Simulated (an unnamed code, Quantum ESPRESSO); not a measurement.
# 2H-WTe2, layer by layer, part 4 of 9

Wanted: polarisability and band edges of 2H-WTe2, layer by layer.

Quantum ESPRESSO 7.5; plane-wave DFT, PBE, GBRV ultrasoft pseudopotentials; geometry by the unnamed code with PAW datasets.

So far. Step 6 (Potential by pp.x, 1 layer): The slope in the vacuum is 0.100 eV/Å for an applied 0.10 V/Å, as it should be. Step 7 (Bands along a path, 1 layer: no field): Along this path the valence top lies at K and the conduction bottom at K.

**9. Relaxation with the unnamed code, 2 layers**

Level of this step: plane-wave DFT, PBE-D3(BJ), unnamed-code PAW (unnamed code).

System of this step: 2H-WTe2, 2 layers, AA' stacking. The cell holds 6 atoms: 4 Te and 2 W. Its edges and angles: a = 3.550 Å, b = 3.550 Å, c = 28.267 Å, α = 90.0°, β = 90.0°, γ = 120.0°. It derives from WTe2. Vacuum lies along c.

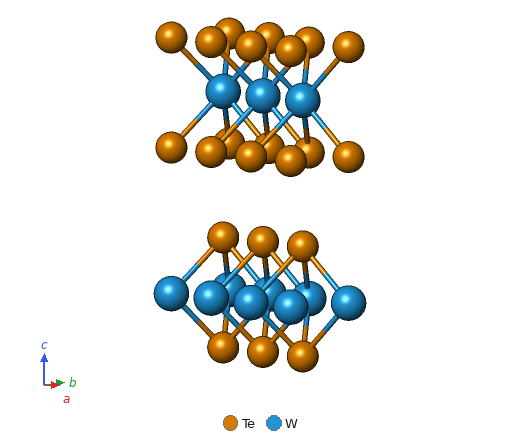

The cell of this step (tellurium orange, tungsten blue). Bonds to atoms that aren't drawn are left out. 3×1×1 cells are drawn. Some periodic images of atoms are drawn too.

File input.yaml:

```yaml
crystal:
  lattice:
    - [3.55, 0.0, 0.0]
    - [-1.775, 3.0743901834, 0.0]
    - [0.0, 0.0, 28.2672636875]
  atoms:
    - { symbol: Te, position: [0.3333333333, 0.6666666667, 0.3007011961] }
    - { symbol: W, position: [0.0, 0.0, 0.3711648937] }
    - { symbol: Te, position: [0.3333333333, 0.6666666667, 0.4416285914] }
    - { symbol: Te, position: [0.0, 0.0, 0.5583714086] }
    - { symbol: W, position: [0.3333333333, 0.6666666667, 0.6288351063] }
    - { symbol: Te, position: [0.0, 0.0, 0.6992988039] }
kpoints:
  mp_grid: { grid: [12, 12, 1] }
hamiltonian:
  xc: pbe
  dispersion: d3bj
scf:
  occupations: { method: fermi_dirac, width: 0.05 }
  convergence: { dr2_threshold: 1.0e-08 }
efield:
  axis: 3
  dipole_correction: true
  ramp_position: 0.97
  ramp_width: 0.04
relax:
  f_tol: 0.01
  cell: { fix: [c, alpha, beta] }
output:
  write_potential: true
  write_density: true
  volumetric_format: npy
```

On the command line:

```bash
$ dft run input.yaml --threads 4 --pin off --max-ram 16384MiB --backend cpu --events-out ev --progress --plain --runs-dir out
```

Numbers of over 12 decimals in the logs are rounded to 6 here.

The log of the run:

```text
[...]
Crystal: 6 atoms, lattice volume = 308.511 Å³
Basis set: ecut = 420 eV, 5945 PW (Γ), exchange–correlation on 48×48×384 points (8 copies of the dense FFT grid, shifted against one another)
Bands: 56, of which v1, the nominal top of the filled ones, is band 46 counted from 1 (45 counted from 0)
Symmetry: 6 space group operations
k-points: 19 of 144 (time reversal used)
[...]
SCF iter   1: F=—  HF=-48691.704393 eV  |F-HF|=—  |Δ(HF+E_count)|=         —  Δρ=3.29e-3  dr2=1.07e-1  ethr=1.77e-3  p=0.000 e·Å  D=1.22e-4 V/Å  ΔV_dip=-0.00 eV  dr2_dipole=2.54e-6  V_vac-E_F(+/−)=4.31/4.31 eV  ⟨swp⟩=10.3  Hψ=4687  notcnv=0
[...]
SCF iter  12: F=-48691.707690 eV  HF=-48691.707690 eV  |F-HF|=6.62e-10  |Δ(HF+E_count)|=   1.78e-9  Δρ=5.03e-7  dr2=3.08e-9  ethr=1.09e-11  p=0.000 e·Å  D=4.68e-7 V/Å  ΔV_dip=-0.00 eV  dr2_dipole=9.24e-11  V_vac-E_F(+/−)=4.08/4.08 eV  ⟨swp⟩=7.5  Hψ=5955  notcnv=0
SCF 1 converged in 12 iterations: F = -48691.707690 eV  dr2 = 3.08e-9
[...]
relax step   1: F+E_penalty+E_count = -48691.70769006 eV  Δ(F+E_penalty+E_count) = +0.000e0 eV  max|allowed force component| = 2.106e0 eV/Å  Δτ_max = 0.0000 Å  P = -5.565 GPa  Ω = 308.511 Å³  fix = [c, alpha, beta]  reactions: c -8.825 GPa  (12 SCF iters, accepted)
Crystal: 6 atoms, lattice volume = 300.485 Å³
Basis set: ecut = 420 eV, 5885 PW (Γ), exchange–correlation on 48×48×384 points (8 copies of the dense FFT grid, shifted against one another)
[...]
SCF iter  11: F=-48692.517857 eV  HF=-48692.517857 eV  |F-HF|=1.89e-9  |Δ(HF+E_count)|=   9.12e-9  Δρ=5.36e-7  dr2=2.77e-9  ethr=1.09e-11  p=-0.000 e·Å  D=-8.36e-7 V/Å  ΔV_dip=0.00 eV  dr2_dipole=4.11e-10  V_vac-E_F(+/−)=4.12/4.12 eV  ⟨swp⟩=7.9  Hψ=6716  notcnv=0
SCF 2 converged in 11 iterations: F = -48692.517857 eV  dr2 = 2.77e-9
[...]
relax step   2: F+E_penalty+E_count = -48692.51785700 eV  Δ(F+E_penalty+E_count) = -8.102e-1 eV  max|allowed force component| = 4.390e-1 eV/Å  Δτ_max = 0.1950 Å  P = +0.695 GPa  Ω = 300.485 Å³  energy of the carried Pulay correction = +8.078e-4 eV  fix = [c, alpha, beta]  reactions: c +0.988 GPa  (11 SCF iters, accepted)
Crystal: 6 atoms, lattice volume = 298.817 Å³
Basis set: ecut = 420 eV, 5825 PW (Γ), exchange–correlation on 48×48×384 points (8 copies of the dense FFT grid, shifted against one another)
[...]
SCF iter  10: F=-48692.574347 eV  HF=-48692.574347 eV  |F-HF|=5.65e-9  |Δ(HF+E_count)|=   5.25e-8  Δρ=8.57e-7  dr2=8.30e-9  ethr=1.09e-11  p=0.000 e·Å  D=3.59e-6 V/Å  ΔV_dip=-0.00 eV  dr2_dipole=2.98e-9  V_vac-E_F(+/−)=4.09/4.09 eV  ⟨swp⟩=8.8  Hψ=7504  notcnv=0
SCF 3 converged in 10 iterations: F = -48692.574347 eV  dr2 = 8.30e-9
relax step   3: F+E_penalty+E_count = -48692.57434714 eV  Δ(F+E_penalty+E_count) = -5.649e-2 eV  max|allowed force component| = 1.286e-1 eV/Å  Δτ_max = 0.1931 Å  P = -0.191 GPa  Ω = 298.817 Å³  energy of the carried Pulay correction = +9.782e-4 eV  fix = [c, alpha, beta]  reactions: c -0.637 GPa  (10 SCF iters, accepted)
[...]
relax step   4: F+E_penalty+E_count = -48692.57959645 eV  Δ(F+E_penalty+E_count) = -5.249e-3 eV  max|allowed force component| = 4.968e-3 eV/Å  Δτ_max = 0.0538 Å  P = +0.047 GPa  Ω = 300.072 Å³  energy of the carried Pulay correction = +8.499e-4 eV  fix = [c, alpha, beta]  reactions: c -0.020 GPa  (10 SCF iters, accepted)
[...]
relax step   5: F+E_penalty+E_count = -48692.57970238 eV  Δ(F+E_penalty+E_count) = -1.059e-4 eV  max|allowed force component| = 4.307e-4 eV/Å  Δτ_max = 0.0067 Å  P = -0.009 GPa  Ω = 300.744 Å³  energy of the carried Pulay correction = +7.813e-4 eV  fix = [c, alpha, beta]  reactions: c -0.012 GPa  (8 SCF iters, accepted)
[...]
SCF iter   4: F=-48692.578868 eV  HF=-48692.578868 eV  |F-HF|=2.97e-9  |Δ(HF+E_count)|=   6.72e-9  Δρ=1.67e-6  dr2=4.67e-9  ethr=1.09e-11  p=0.000 e·Å  D=1.69e-6 V/Å  ΔV_dip=-0.00 eV  dr2_dipole=1.53e-9  V_vac-E_F(+/−)=4.09/4.09 eV  ⟨swp⟩=12.0  Hψ=7457  notcnv=0
SCF 6 converged in 4 iterations: F = -48692.578868 eV  dr2 = 4.67e-9
relax step   6: F+E_penalty+E_count = -48692.57886783 eV  Δ(F+E_penalty+E_count) = +8.345e-4 eV  max|allowed force component| = 3.465e-4 eV/Å  Δτ_max = 0.0000 Å  P = -0.008 GPa  Ω = 300.744 Å³  fix = [c, alpha, beta]  reactions: c -0.010 GPa  stress off target by 6.33e-3 GPa on what of the cell is left free  SCF on the basis re-selected at this cell (its energy is not comparable with the rows above)  (4 SCF iters)
basis re-selected at this cell: Δ(F+E_penalty+E_count) = +8.345e-4 eV, ΔP = +0.001 GPa vs the last step (what re-selecting the basis moved, of the pressure what is left beyond the Pulay correction that the steps carried, after the strain that the cell walked since its last selection, with what the two solves' SCF thresholds leave and, on support functions, any second-order correction that the steps lacked; it is no m [...]
SCF converged after 4 iterations
Free energy (F): -48692.578868 eV
[...]
Internal energy: -48692.578864 eV  (E = F + TS)
E sigma→0 (E₀):  -48692.578866 eV
Entropy (-TS):   -0.000004 eV (-0.001 meV/atom)
Fermi energy:    4.634470 eV
Dipole field:    D = -0.000041 V/Å  (p = -0.000068 e·Å, saw-weighted, corrected)
Work function:   Φ+ = 4.0899 eV   Φ− = 4.0887 eV
[...]
--- Forces (eV/Å), atoms counted from 1 ---
  atom   1  Te     0.00000000     0.00000000     0.00019846
  atom   2  W      0.00000000     0.00000000     0.00030207
  atom   3  Te     0.00000000     0.00000000    -0.00034064
  atom   4  Te     0.00000000     0.00000000     0.00034883
  atom   5  W      0.00000000     0.00000000    -0.00031289
  atom   6  Te     0.00000000     0.00000000    -0.00018181
  max |Σ_I F_I| component: 1.40e-5 eV/Å
--- Stress (GPa, compression-positive) ---
       -0.006326       0.000000       0.000000
        0.000000      -0.006326       0.000000
       -0.000000       0.000000      -0.010436
  P = ⅓ Tr σ = -0.0077 GPa (-0.077 kbar)
--- Band table (eV; the first three rows and the last of 19) ---
  k-point 0: bands = [... 42 lower, 3.2562, 3.2562, 3.2893, 4.1218, 7.1792, 7.1792, 7.2870, 7.2870, ... 6 higher]
  k-point 1: bands = [... 42 lower, 3.1568, 3.2536, 3.3366, 4.0598, 6.8497, 6.9028, 6.9598, 7.0146, ... 6 higher]
  k-point 2: bands = [... 42 lower, 2.8733, 3.1388, 3.2943, 3.7038, 6.0639, 6.2399, 6.4675, 6.6299, ... 6 higher]
  k-point 18: bands = [... 42 lower, 2.1155, 2.1156, 3.9517, 4.1483, 5.2902, 5.2903, 5.7048, 6.3771, ... 6 higher]
--- Relaxed structure (5 steps of the walk, 5 accepted, 1 SCFs on fresh bases) ---
[...]
cell:  # Å, volume = 300.7444 Å³
    - [3.505029, 0, 0]
    - [-1.752514, 3.035444, 0]
    - [0, 0, 28.2672636875]
  atoms:
    - { symbol: Te, position: [0.333333, 0.666667, 0.313962] }
    - { symbol: W, position: [2.1601414924514935e-18, -2.7755575615628914e-17, 0.378495] }
    - { symbol: Te, position: [0.333333, 0.666667, 0.443081] }
    - { symbol: Te, position: [-4.279747218452777e-19, -2.7755575615628895e-17, 0.556919] }
    - { symbol: W, position: [0.333333, 0.666667, 0.621505] }
    - { symbol: Te, position: [-3.90762394572987e-18, -2.7755575615628895e-17, 0.686038] }
```

It took 56 s on 4 threads of Arm Neoverse V1, shared host; peak memory 0.81 GiB; 3.6 min of CPU time.

Step by step:

| step | energy less that of the first step (eV) | largest force component (eV/Å) | pressure (GPa) | volume (Å³) |
| --- | --- | --- | --- | --- |
| 1 | 0.0000 | 2.1061 | -5.57 | 308.51 |
| 2 | -0.8102 | 0.4390 | 0.69 | 300.48 |
| 3 | -0.8667 | 0.1286 | -0.19 | 298.82 |
| 4 | -0.8719 | 0.0050 | 0.05 | 300.07 |
| 5 | -0.8720 | 0.0004 | -0.01 | 300.74 |
| 6* | -0.8712 | 0.0003 | -0.01 | 300.74 |

Relaxation steps marked * repeat the geometry before them on a plane-wave basis chosen anew for their cell, so energy and pressure can jump there.

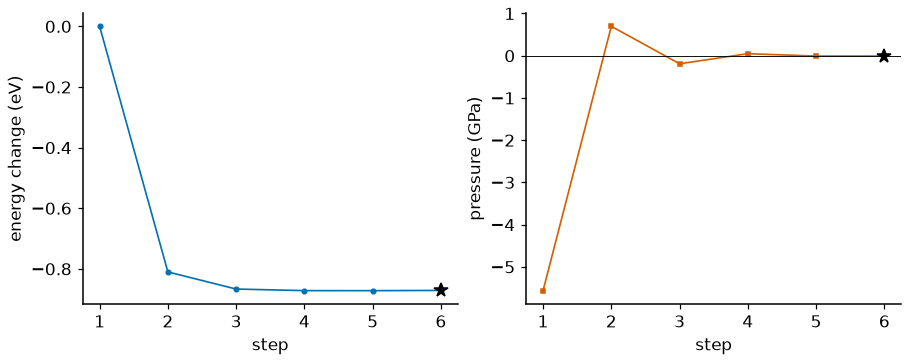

Energy and pressure along the relaxation. Stars mark steps on a basis chosen anew.

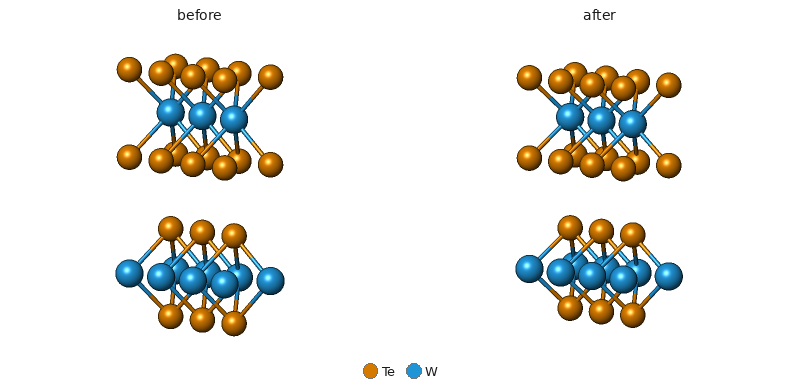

The structure before and after the relaxation, drawn at the same scale. Bonds to atoms that aren't drawn are left out.

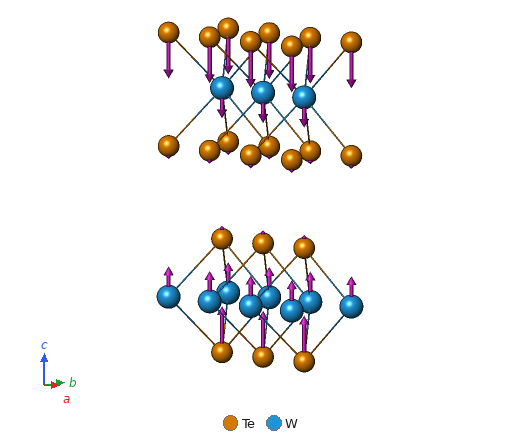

Displacements in the relaxation, exaggerated, measured against the changing cell; the longest in the cell stands for 0.37 Å. Bonds to atoms that aren't drawn are left out. 3×1×1 cells are drawn. Some periodic images of atoms are drawn too.

| cell as run | before | after | change |
| --- | --- | --- | --- |
| a (Å) | 3.550 | 3.505 | -1.3 % |
| b (Å) | 3.550 | 3.505 | -1.3 % |

The atoms that moved most (Å, along periodic axes as changes of fractional coordinates times the final cell, across vacuum about the mean position):

| atom | dx | dy | dz | length |
| --- | --- | --- | --- | --- |
| Te6 | 0.000 | 0.000 | -0.375 | 0.375 |
| Te1 | 0.000 | 0.000 | 0.375 | 0.375 |
| W2 | 0.000 | 0.000 | 0.207 | 0.207 |
| W5 | 0.000 | 0.000 | -0.207 | 0.207 |
| Te3 | 0.000 | 0.000 | 0.041 | 0.041 |
| Te4 | 0.000 | 0.000 | -0.041 | 0.041 |

Final coordinates:

```xyz
6
Lattice="3.5050 0.0000 0.0000 -1.7525 3.0354 0.0000 0.0000 0.0000 28.2673" Properties=species:S:1:pos:R:3
Te    0.0000    2.0236    8.8748
W     0.0000    0.0000   10.6990
Te    0.0000    2.0236   12.5247
Te    0.0000    0.0000   15.7426
W     0.0000    2.0236   17.5682
Te    0.0000    0.0000   19.3924
```

Numbers from this step:

| Property | Result |
| --- | --- |
| free energy | -48692.5789 eV |
| Fermi energy | 4.634 eV |
| gap by band count | 1.049 eV |
| dipole along the normal | -6.84e-5 e·Å |
| vacuum level at the upper face over a Fermi level inside the gap | 4.090 eV |
| vacuum level at the lower face over a Fermi level inside the gap | 4.089 eV |

**10. Ground state, 2 layers: no field**

Level of this step: plane-wave DFT, PBE, GBRV ultrasoft pseudopotentials (Quantum ESPRESSO 7.5).

File n2.f0.in:

```
&control
  prefix = 'n2.f0'
  outdir = './out'
  pseudo_dir = './pseudo'
  calculation = 'scf'
  tprnfor = .true.
  tefield = .true.
  dipfield = .true.
/
&system
  ibrav = 0
  nat = 6
  ntyp = 2
  ecutwfc = 40
  ecutrho = 200
  occupations = 'smearing'
  smearing = 'fd'
  degauss = 0.004
  edir = 3
  emaxpos = 0.97
  eopreg = 0.04
  eamp = 0.0
  nbnd = 30
/
&electrons
  conv_thr = 1e-09
  mixing_beta = 0.4
  electron_maxstep = 120
  mixing_mode = 'plain'
/
ATOMIC_SPECIES
  Te  127.6000  te_pbe_v1.uspp.F.UPF
  W   183.8400  w_pbe_v1.2.uspp.F.UPF
CELL_PARAMETERS angstrom
  3.50502878003791 -0.00000000000000 -0.00000000000000
  -1.75251439001895 3.03544396450841 -0.00000000000000
  -0.00000000000000 -0.00000000000000 28.26726368750000
ATOMIC_POSITIONS crystal
  Te  0.333333333333 0.666666666667 0.313961907452
  W   0.000000000000 -0.000000000000 0.378495464740
  Te  0.333333333333 0.666666666667 0.443080953071
  Te  -0.000000000000 -0.000000000000 0.556919050450
  W   0.333333333333 0.666666666667 0.621504579014
  Te  -0.000000000000 -0.000000000000 0.686038045274
K_POINTS automatic
  12 12 1 0 0 0
```

On the command line:

```bash
$ OMP_NUM_THREADS=1 mpirun -n 4 pw.x -nk 4 -in n2.f0.in > n2.f0.out
```

The log of the run:

```text
[banner, memory and clock lines left out]
Program PWSCF v.7.5 starts
[...]
number of electrons       =        52.00
     number of Kohn-Sham states=           30
     kinetic-energy cutoff     =      40.0000  Ry
     charge density cutoff     =     200.0000  Ry
[...]
number of k points=    74  Fermi-Dirac smearing, width (Ry)=  0.0040
[...]
Dense  grid:    96811 G-vectors     FFT dimensions: (  30,  30, 243)
[...]
negative rho (up, down):  1.311E-01 0.000E+00
[...]
Starting wfcs are   42 randomized atomic wfcs
[...]
negative rho (up, down):  1.340E-01 0.000E+00
[...]
estimated scf accuracy    <       0.32109110 Ry
[...]
negative rho (up, down):  1.341E-01 0.000E+00
[...]
estimated scf accuracy    <       0.60828972 Ry
[...]
negative rho (up, down):  1.361E-01 0.000E+00
[...]
estimated scf accuracy    <       0.02451814 Ry
[...]
negative rho (up, down):  1.370E-01 0.000E+00
[...]
estimated scf accuracy    <       0.17369898 Ry
[...]
negative rho (up, down):  1.370E-01 0.000E+00
[...]
estimated scf accuracy    <       0.04519978 Ry
[...]
negative rho (up, down):  1.373E-01 0.000E+00
[...]
estimated scf accuracy    <       0.02171877 Ry
[...]
negative rho (up, down):  1.374E-01 0.000E+00
[...]
estimated scf accuracy    <       0.00757284 Ry
[...]
negative rho (up, down):  1.375E-01 0.000E+00
[...]
estimated scf accuracy    <       0.00476748 Ry
[...]
negative rho (up, down):  1.375E-01 0.000E+00
[...]
estimated scf accuracy    <       0.00107201 Ry
[...]
negative rho (up, down):  1.376E-01 0.000E+00
[...]
estimated scf accuracy    <       0.00042318 Ry
[...]
negative rho (up, down):  1.376E-01 0.000E+00
[...]
estimated scf accuracy    <       0.00029841 Ry
[...]
negative rho (up, down):  1.376E-01 0.000E+00
[...]
estimated scf accuracy    <       0.00001088 Ry
[...]
negative rho (up, down):  1.376E-01 0.000E+00
[...]
estimated scf accuracy    <       0.00001437 Ry
[...]
negative rho (up, down):  1.376E-01 0.000E+00
[...]
estimated scf accuracy    <       0.00000311 Ry
[...]
negative rho (up, down):  1.376E-01 0.000E+00
[...]
estimated scf accuracy    <       0.00000144 Ry
[...]
negative rho (up, down):  1.376E-01 0.000E+00
[...]
estimated scf accuracy    <       0.00000046 Ry
[...]
negative rho (up, down):  1.376E-01 0.000E+00
[...]
estimated scf accuracy    <       0.00000003 Ry
[...]
negative rho (up, down):  1.376E-01 0.000E+00
[...]
Total length         51.2807 bohr
[...]
estimated scf accuracy    <       0.00000003 Ry
[...]
negative rho (up, down):  1.376E-01 0.000E+00
[...]
Computed dipole along edir(3) :
        Dipole               -0.0000 Ry au,         -0.0000 Debye
        Dipole field         -0.0000 Ry au,
        Potential amp.        0.0000 Ry
        Total length         51.2807 bohr
[...]
the Fermi energy is     3.4372 ev
!    total energy              =    -424.27613089 Ry
     estimated scf accuracy    <          9.2E-10 Ry
     smearing contrib. (-TS)   =      -0.00000100 Ry
     internal energy E=F+TS    =    -424.27612989 Ry
[...]
one-electron contribution =   -2540.84590102 Ry
     hartree contribution      =    1275.88456691 Ry
     xc contribution           =    -140.46578613 Ry
     ewald contribution        =     981.15099034 Ry
     electric field correction =       0.00000000 Ry
     convergence has been achieved in  19 iterations
     negative rho (up, down):  1.376E-01 0.000E+00
[...]
Total force =     0.018442     Total SCF correction =     0.000101
[...]
```

Read from the output:

* free energy: -5772.5708 eV
* Fermi energy: 3.437 eV
* dipole along the normal: 0 e·Å
* valence top, on the run's zero: 2.969 eV
* conduction bottom, on the run's zero: 3.982 eV
* gap by band count: 1.013 eV

**11. Potential by pp.x, 2 layers**

File n2.f0.pot.in:

```
&inputpp
  prefix = 'n2.f0'
  outdir = './out'
  filplot = 'n2.f0.pot.dat'
  plot_num = 11
/
```

On the command line:

```bash
$ OMP_NUM_THREADS=1 mpirun -n 4 pp.x -in n2.f0.pot.in > n2.f0.pot.out
```

Read from the output:

| Quantity | Value |
| --- | --- |
| slope of the potential above | 1.11e-4 eV/Å |
| upper vacuum line continued to the top atoms, over the valence top | 4.538 eV |
| slope of the potential below | -9.03e-5 eV/Å |
| lower vacuum line continued to the bottom atoms, over the valence top | 4.538 eV |
| vacuum level at the upper face over the valence top of the mesh | 4.539 eV |
| vacuum level at the lower face over the valence top of the mesh | 4.539 eV |

(Part 4 of 9 ends here.)

[Logs are printed without paths, hosts, clocks, repeated set-up lines and the standing remarks that a program may print on its own settings, such as how far it seeks lower states.]

[Hosts, paths, dates, database ids (printed as entryN), source tags and the programs' standing remarks are cut or masked in the printed files.]

[Maps of the electrostatic potential energy from the unnamed code leave out the sawtooth potential of an applied field or a dipole correction, so their vacuum need not be flat; planar profiles and work functions include it.]
